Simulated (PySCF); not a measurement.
## Geometry relaxation, with input and output: C2H2F2O (part 1 of 2)

- system: C2H2F2O, SMILES FC1OC1F
- method: PBE0/4-31G, RKS, dispersion D3(0) (PySCF 2.14.0)

The geometry: force field. Figures and captions count atoms from 1; the log counts them from 0 in places.

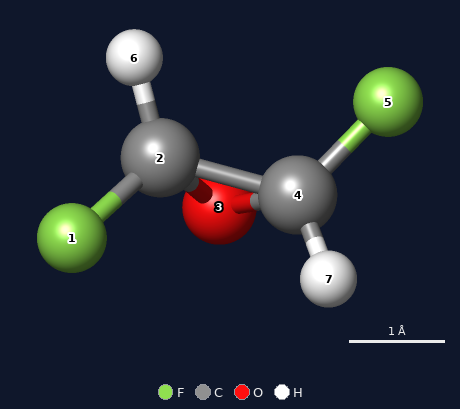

*The starting structure (ball-and-stick view, seen at a tilt; atoms are numbered from 1 in the order of the input).*

**Summary**

| quantity | value |
| --- | --- |
| outcome | converged |
| total energy | −351.455202 hartree |
| dispersion energy | −0.001702 hartree |
| basis functions | 49 |
| HOMO | −9.33 eV |
| LUMO | 2.16 eV |
| dipole moment | 1.51 D |
| hardware | 1 thread of Intel Xeon @ 2.50GHz (Skylake/Cascade Lake), 189 GiB of memory available, shared host |
| wall time | 1.8 min |
| peak memory | 0.53 GiB |

**Input (calc.py)**
```python
from pyscf import gto, dft
from pyscf.geomopt.geometric_solver import kernel as optimise

mol = gto.M(
    atom='''
F    0.685600  -1.573400   0.843000
C   -0.025200  -0.326100   0.668700
O   -1.218000  -0.319900  -0.176600
C    0.066200   0.317800  -0.681900
F   -0.007800   1.680900  -0.768800
H    0.003200   0.294500   1.562300
H    0.557200  -0.141900  -1.492300
''',
    max_memory=1860,
    verbose=3,
    spin=0,
    cart=True,
    basis='4-31g',
)

calc0 = dft.RKS(mol)
calc0.xc = 'pbe0'
calc0 = calc0.density_fit()
calc0.disp = 'd3zero'
converged, mol_eq = optimise(calc0, maxsteps=100, convergence_set='GAU_TIGHT')
print('converged:', converged)
print(mol_eq.tostring())

calc0.reset(mol_eq)
mol = mol_eq
calc0.kernel()
e_final = calc0.e_tot
print('E = %.10f Eh' % e_final)
```

Launch command:
```bash
OMP_NUM_THREADS=1 python calc.py
```

**What the program printed**
```
#|     Arguments passed to driver run_optimizer():      |#
convergence_set           GAU_TIGHT
customengine              <pyscf.geomopt.geometric_solver.PySCFEngine object>
maxiter                   100
----------------------------------------------------------
Custom engine selected.
Bonds will be generated from interatomic distances less than 1.20 times sum of covalent radii
21 internal coordinates being used (instead of 21 Cartesians)
Internal coordinate system (atoms numbered from 1):
Distance 1-2
Distance 2-3
Distance 2-4
Distance 2-6
Distance 3-4
Distance 4-5
Distance 4-7
Angle 1-2-3
Angle 1-2-4
Angle 1-2-6
Angle 3-2-4
Angle 3-2-6
Angle 4-2-6
Angle 2-3-4
Angle 2-4-3
Angle 2-4-7
Angle 3-4-5
Angle 3-4-7
Angle 5-4-7
Out-of-Plane 4-2-5-7
Dihedral 1-2-3-4
Dihedral 6-2-3-4
Dihedral 1-2-4-3
Dihedral 1-2-4-5
Dihedral 1-2-4-7
Dihedral 3-2-4-5
Dihedral 3-2-4-7
Dihedral 6-2-4-3
Dihedral 6-2-4-5
Dihedral 6-2-4-7
Dihedral 2-3-4-5
Dihedral 2-3-4-7
Translation-X 1-7
Translation-Y 1-7
Translation-Z 1-7
Rotation-A 1-7
Rotation-B 1-7
Rotation-C 1-7
<class 'geometric.internal.Distance'> : 7
<class 'geometric.internal.Angle'> : 12
<class 'geometric.internal.OutOfPlane'> : 1
<class 'geometric.internal.Dihedral'> : 12
<class 'geometric.internal.TranslationX'> : 1
<class 'geometric.internal.TranslationY'> : 1
<class 'geometric.internal.TranslationZ'> : 1
<class 'geometric.internal.RotationA'> : 1
<class 'geometric.internal.RotationB'> : 1
<class 'geometric.internal.RotationC'> : 1
> ===== Optimization Info: ====
> Job type: Energy minimization
> Maximum number of optimization cycles: 100
> Initial / maximum trust radius (Angstrom): 0.100 / 0.300
> Convergence Criteria:
> Will converge when all 5 criteria are reached:
>  |Delta-E| < 1.00e-06
>  RMS-Grad  < 1.00e-05
>  Max-Grad  < 1.50e-05
>  RMS-Disp  < 4.00e-05
>  Max-Disp  < 6.00e-05
> === End Optimization Info ===

Geometry optimization cycle 1
Cartesian coordinates (Angstrom)
 Atom        New coordinates             dX        dY        dZ
   F   0.685600  -1.573400   0.843000    0.000000  0.000000  0.000000
   C  -0.025200  -0.326100   0.668700    0.000000  0.000000  0.000000
   O  -1.218000  -0.319900  -0.176600    0.000000  0.000000  0.000000
   C   0.066200   0.317800  -0.681900   -0.000000  0.000000  0.000000
   F  -0.007800   1.680900  -0.768800    0.000000  0.000000  0.000000
   H   0.003200   0.294500   1.562300    0.000000  0.000000  0.000000
   H   0.557200  -0.141900  -1.492300    0.000000  0.000000  0.000000

WARN: Mole.unit (angstrom) is changed to Bohr

WARN: Even tempered Gaussians are generated as DF auxbasis for  O H C F

converged SCF energy = -351.447019611408
--------------- DFRKS_Scanner gradients ---------------
         x                y                z
0 F     0.0248180979    -0.0313749968     0.0045013910
1 C    -0.0209974639     0.0024200103     0.0283340499
2 O    -0.0323945321    -0.0013144646    -0.0016430406
3 C     0.0309784804     0.0141055280    -0.0494629340
4 F    -0.0025509005    -0.0023018849     0.0002620943
5 H     0.0058313723     0.0087292131     0.0003518516
6 H    -0.0056289665     0.0098112911     0.0175931180
----------------------------------------------
cycle 1: E = -351.447019611  dE = -351.447  norm(grad) = 0.0899382
Step    0 : Gradient = 3.399e-02/6.004e-02 (rms/max) Energy = -351.4470196114
Hessian Eigenvalues: 3.30025e-02 3.91244e-02 4.91900e-02 ... 3.87526e-01 3.93779e-01 5.13715e-01

Geometry optimization cycle 2
Cartesian coordinates (Angstrom)
 Atom        New coordinates             dX        dY        dZ
   F   0.641273  -1.525445   0.838678   -0.044327  0.047955 -0.004322
   C   0.010771  -0.298783   0.651888    0.035971  0.027317 -0.016812
   O  -1.169328  -0.335761  -0.164188    0.048672 -0.015861  0.012412
   C   0.067861   0.308495  -0.669944    0.001661 -0.009305  0.011956
   F  -0.000807   1.674786  -0.745733    0.006993 -0.006114  0.023067
   H  -0.026350   0.265400   1.572228   -0.029550 -0.029100  0.009928
   H   0.533624  -0.162326  -1.523827   -0.023576 -0.020426 -0.031527

WARN: Even tempered Gaussians are generated as DF auxbasis for  O H C F

converged SCF energy = -351.454454175016
--------------- DFRKS_Scanner gradients ---------------
         x                y                z
0 F     0.0022427119    -0.0046076690     0.0008058037
1 C    -0.0069194905     0.0081337708    -0.0005158131
2 O    -0.0073717243    -0.0046527778     0.0058932069
3 C     0.0123719392     0.0077719903    -0.0095376064
4 F    -0.0017608362    -0.0041348420     0.0032868011
5 H     0.0011968089    -0.0014084736     0.0003192779
6 H     0.0003644627    -0.0011669301    -0.0002427318
----------------------------------------------
cycle 2: E = -351.454454175  dE = -0.00743456  norm(grad) = 0.0243401
Step    1 : Displace = 4.471e-02/6.499e-02 (rms/max) Trust = 1.000e-01 (=) Grad = 9.200e-03/1.745e-02 (rms/max) E (change) = -351.4544541750 (-7.435e-03) Quality = 1.119
Hessian Eigenvalues: 3.36854e-02 3.85051e-02 4.81208e-02 ... 3.75575e-01 4.01946e-01 5.15845e-01

Geometry optimization cycle 3
Cartesian coordinates (Angstrom)
 Atom        New coordinates             dX        dY        dZ
   F   0.634507  -1.527461   0.827101   -0.006766 -0.002017 -0.011577
   C   0.014885  -0.306013   0.658459    0.004114 -0.007230  0.006571
   O  -1.159236  -0.321895  -0.166969    0.010092  0.013866 -0.002782
   C   0.065786   0.315869  -0.649479   -0.002074  0.007375  0.020465
   F  -0.004886   1.681766  -0.790974   -0.004079  0.006980 -0.045241
   H  -0.032204   0.247877   1.584818   -0.005855 -0.017523  0.012590
   H   0.527844  -0.158937  -1.504221   -0.005780  0.003389  0.019607

WARN: Even tempered Gaussians are generated as DF auxbasis for  O H C F

converged SCF energy = -351.454759145055
--------------- DFRKS_Scanner gradients ---------------
         x                y                z
0 F    -0.0013572697     0.0012211029    -0.0000269196
1 C    -0.0036762731    -0.0012101241    -0.0063654434
2 O    -0.0002271184    -0.0015795675     0.0028101308
3 C     0.0072348174     0.0037006943     0.0081231780
4 F    -0.0020392433    -0.0012012259    -0.0035642768
5 H     0.0011531592    -0.0008743116     0.0001195428
6 H    -0.0009652112    -0.0001158399    -0.0011460654
----------------------------------------------
cycle 3: E = -351.454759145  dE = -0.00030497  norm(grad) = 0.0149657
Step    2 : Displace = 2.413e-02/4.588e-02 (rms/max) Trust = 1.414e-01 (+) Grad = 5.657e-03/1.149e-02 (rms/max) E (change) = -351.4547591451 (-3.050e-04) Quality = 0.547
Hessian Eigenvalues: 3.54803e-02 4.26407e-02 4.99656e-02 ... 3.86519e-01 4.01280e-01 5.09372e-01

Geometry optimization cycle 4
Cartesian coordinates (Angstrom)
 Atom        New coordinates             dX        dY        dZ
   F   0.640066  -1.516633   0.832915    0.005559  0.010828  0.005814
   C   0.012421  -0.304023   0.656235   -0.002464  0.001990 -0.002224
   O  -1.161841  -0.326748  -0.176377   -0.002605 -0.004853 -0.009408
   C   0.050862   0.304759  -0.658710   -0.014924 -0.011110 -0.009232
   F   0.016728   1.679053  -0.753880    0.021614 -0.002712  0.037094
   H  -0.040411   0.264579   1.574143   -0.008207  0.016702 -0.010675
   H   0.517377  -0.164142  -1.513327   -0.010467 -0.005205 -0.009106

WARN: Even tempered Gaussians are generated as DF auxbasis for  O H C F

converged SCF energy = -351.455102257451
--------------- DFRKS_Scanner gradients ---------------
         x                y                z
0 F    -0.0009043280     0.0031861591    -0.0010532843
1 C    -0.0038749386    -0.0004584135    -0.0030205951
2 O     0.0041716680    -0.0008675729     0.0010254811
3 C     0.0001860942    -0.0002814048     0.0020108417
4 F     0.0004014480    -0.0004717492     0.0006742779
5 H     0.0009280207    -0.0002340850     0.0005440029
6 H    -0.0007794320    -0.0009301196    -0.0002068635
----------------------------------------------
cycle 4: E = -351.455102257  dE = -0.000343112  norm(grad) = 0.00795979
Step    3 : Displace = 2.143e-02/4.189e-02 (rms/max) Trust = 1.414e-01 (=) Grad = 3.009e-03/4.934e-03 (rms/max) E (change) = -351.4551022575 (-3.431e-04) Quality = 0.929
Hessian Eigenvalues: 3.56085e-02 3.88179e-02 4.99624e-02 ... 3.78863e-01 3.99665e-01 5.09358e-01

Geometry optimization cycle 5
Cartesian coordinates (Angstrom)
 Atom        New coordinates             dX        dY        dZ
   F   0.635579  -1.524917   0.839576   -0.004487 -0.008283  0.006660
   C   0.014447  -0.304613   0.657537    0.002026 -0.000590  0.001301
   O  -1.165777  -0.322083  -0.175032   -0.003936  0.004665  0.001345
   C   0.049099   0.306203  -0.661144   -0.001763  0.001444 -0.002433
   F   0.014420   1.680909  -0.757079   -0.002308  0.001856 -0.003198
   H  -0.042197   0.265506   1.573826   -0.001785  0.000926 -0.000318
   H   0.520103  -0.159914  -1.514457    0.002726  0.004228 -0.001130

WARN: Even tempered Gaussians are generated as DF auxbasis for  O H C F

converged SCF energy = -351.455184301221
--------------- DFRKS_Scanner gradients ---------------
         x                y                z
0 F     0.0006109566    -0.0006384272     0.0001330491
1 C    -0.0022867922     0.0008437881    -0.0005893761
2 O     0.0009088283    -0.0006745562     0.0008824360
3 C     0.0006012556     0.0009702361    -0.0010240326
4 F     0.0001413916    -0.0000625265     0.0003047997
5 H     0.0003247670    -0.0001304007     0.0001872701
6 H    -0.0001801672    -0.0003844841     0.0000981397
----------------------------------------------
cycle 5: E = -351.455184301  dE = -8.20438e-05  norm(grad) = 0.00345873
Step    4 : Displace = 5.418e-03/1.010e-02 (rms/max) Trust = 2.000e-01 (+) Grad = 1.307e-03/2.508e-03 (rms/max) E (change) = -351.4551843012 (-8.204e-05) Quality = 1.120
Hessian Eigenvalues: 3.19089e-02 3.77704e-02 4.98331e-02 ... 3.99174e-01 4.38897e-01 5.12916e-01

Geometry optimization cycle 6
Cartesian coordinates (Angstrom)
 Atom        New coordinates             dX        dY        dZ
   F   0.629716  -1.526118   0.841065   -0.005862 -0.001202  0.001489
   C   0.014502  -0.304317   0.658361    0.000055  0.000296  0.000824
   O  -1.168202  -0.317151  -0.175982   -0.002425  0.004932 -0.000950
   C   0.047144   0.306304  -0.660370   -0.001955  0.000100  0.000774
   F   0.014760   1.681423  -0.758373    0.000340  0.000513 -0.001294
   H  -0.045008   0.266794   1.573649   -0.002812  0.001288 -0.000177
   H   0.519733  -0.158097  -1.513793   -0.000370  0.001817  0.000664

WARN: Even tempered Gaussians are generated as DF auxbasis for  O H C F

converged SCF energy = -351.45519912685
--------------- DFRKS_Scanner gradients ---------------
         x                y                z
0 F     0.0003046479    -0.0003831724     0.0001616733
1 C    -0.0006626116     0.0002013221    -0.0002012846
2 O     0.0004650071    -0.0000874692     0.0002797889
3 C    -0.0000240604     0.0004161813    -0.0003482084
4 F     0.0000131389    -0.0000638945    -0.0000066979
5 H     0.0000494126    -0.0000844904     0.0000326999
6 H    -0.0000318916    -0.0000870027     0.0000794085
----------------------------------------------
cycle 6: E = -351.455199127  dE = -1.48256e-05  norm(grad) = 0.00118866
Step    5 : Displace = 1.901e-03/3.041e-03 (rms/max) Trust = 2.828e-01 (+) Grad = 4.493e-04/7.212e-04 (rms/max) E (change) = -351.4551991269 (-1.483e-05) Quality = 1.182
Hessian Eigenvalues: 2.69481e-02 3.76212e-02 4.78655e-02 ... 3.99331e-01 4.20629e-01 5.12173e-01

Geometry optimization cycle 7
Cartesian coordinates (Angstrom)
 Atom        New coordinates             dX        dY        dZ
   F   0.624047  -1.525698   0.841625   -0.005670  0.000420  0.000560
   C   0.012557  -0.303053   0.658671   -0.001945  0.001264  0.000310
   O  -1.171110  -0.313344  -0.177026   -0.002908  0.003807 -0.001043
   C   0.045785   0.306808  -0.660008   -0.001359  0.000504  0.000362
   F   0.016106   1.682282  -0.757740    0.001346  0.000860  0.000633
   H  -0.047433   0.269182   1.573209   -0.002425  0.002388 -0.000440
   H   0.518793  -0.157100  -1.513569   -0.000940  0.000997  0.000224

WARN: Even tempered Gaussians are generated as DF auxbasis for  O H C F

converged SCF energy = -351.455200966254
--------------- DFRKS_Scanner gradients ---------------
         x                y                z
0 F     0.0000721665    -0.0000338285     0.0000389418
1 C     0.0001059841    -0.0000721082     0.0000149742
2 O     0.0000661737     0.0000346872    -0.0000180265
3 C    -0.0001260696     0.0000409319    -0.0000189440
4 F    -0.0000276976    -0.0000617270    -0.0000229755
5 H    -0.0000245279    -0.0000189798    -0.0000082504
6 H     0.0000425634     0.0000145150     0.0000140372
----------------------------------------------
cycle 7: E = -351.455200966  dE = -1.8394e-06  norm(grad) = 0.000238149
Step    6 : Displace = 8.100e-04/1.045e-03 (rms/max) Trust = 3.000e-01 (+) Grad = 9.001e-05/1.339e-04 (rms/max) E (change) = -351.4552009663 (-1.839e-06) Quality = 0.751
Hessian Eigenvalues: 1.98275e-02 3.73703e-02 4.19864e-02 ... 3.99377e-01 4.18856e-01 5.14757e-01

Geometry optimization cycle 8
Cartesian coordinates (Angstrom)
 Atom        New coordinates             dX        dY        dZ
   F   0.618266  -1.524947   0.842080   -0.005781  0.000751  0.000455
   C   0.009654  -0.301263   0.658804   -0.002903  0.001789  0.000134
   O  -1.173943  -0.309411  -0.177917   -0.002833  0.003934 -0.000891
   C   0.044679   0.308123  -0.659840   -0.001106  0.001315  0.000168
   F   0.017680   1.683813  -0.757409    0.001574  0.001531  0.000331
   H  -0.049952   0.271566   1.572995   -0.002518  0.002385 -0.000214
   H   0.517433  -0.156257  -1.513317   -0.001360  0.000843  0.000252

WARN: Even tempered Gaussians are generated as DF auxbasis for  O H C F

converged SCF energy = -351.455201006818
--------------- DFRKS_Scanner gradients ---------------
         x                y                z
0 F    -0.0000203014     0.0001018098    -0.0000298093
1 C     0.0003454533    -0.0001278769     0.0001025188
2 O    -0.0001302686     0.0000197778    -0.0001231751
3 C    -0.0000673573    -0.0001311214     0.0001103229
4 F    -0.0000445948    -0.0000181479    -0.0000163329
5 H    -0.0000310574     0.0000100576    -0.0000217850
6 H     0.0000520361     0.0000428585    -0.0000201067
----------------------------------------------
cycle 8: E = -351.455201007  dE = -4.05642e-08  norm(grad) = 0.000483089
Step    7 : Displace = 3.339e-04/4.558e-04 (rms/max) Trust = 3.000e-01 (=) Grad = 1.826e-04/3.824e-04 (rms/max) E (change) = -351.4552010068 (-4.056e-08) Quality = 0.049
Poor-quality step dominated by net translation/rotation detected; will project out net forces and torques past this point.
Hessian Eigenvalues: 5.18519e-03 3.44397e-02 3.80157e-02 ... 3.99361e-01 5.06513e-01 5.22454e-01

Geometry optimization cycle 9
Cartesian coordinates (Angstrom)
 Atom        New coordinates             dX        dY        dZ
   F   0.612822  -1.524027   0.842436   -0.005444  0.000920  0.000356
   C   0.006541  -0.299292   0.658825   -0.003113  0.001971  0.000020
   O  -1.176553  -0.305516  -0.178641   -0.002610  0.003895 -0.000724
   C   0.043676   0.309791  -0.659799   -0.001003  0.001669  0.000041
   F   0.019271   1.685600  -0.757313    0.001591  0.001787  0.000096
   H  -0.052407   0.273793   1.572907   -0.002455  0.002226 -0.000088
   H   0.515973  -0.155489  -1.513037   -0.001459  0.000769  0.000281

WARN: Even tempered Gaussians are generated as DF auxbasis for  O H C F

converged SCF energy = -351.455201185993
--------------- DFRKS_Scanner gradients ---------------
         x                y                z
0 F    -0.0000453999     0.0001401391    -0.0000619804
1 C     0.0003432785    -0.0001019388     0.0001034427
2 O    -0.0001883193    -0.0000304755    -0.0001243852
3 C     0.0000121166    -0.0001960965     0.0001358360
4 F    -0.0000449071     0.0000257436    -0.0000010779
5 H    -0.0000182453     0.0000166862    -0.0000186320
6 H     0.0000410514     0.0000384526    -0.0000299584
----------------------------------------------
cycle 9: E = -351.455201186  dE = -1.79175e-07  norm(grad) = 0.00053018
Step    8 : Displace = 1.542e-04/2.092e-04 (rms/max) Trust = 1.669e-04 (-) Grad = 1.986e-04/3.535e-04 (rms/max) E (change) = -351.4552011860 (-1.792e-07) Quality = 0.141
Hessian Eigenvalues: 2.66428e-02 2.79564e-02 3.77004e-02 ... 3.99337e-01 4.69538e-01 5.12344e-01
```
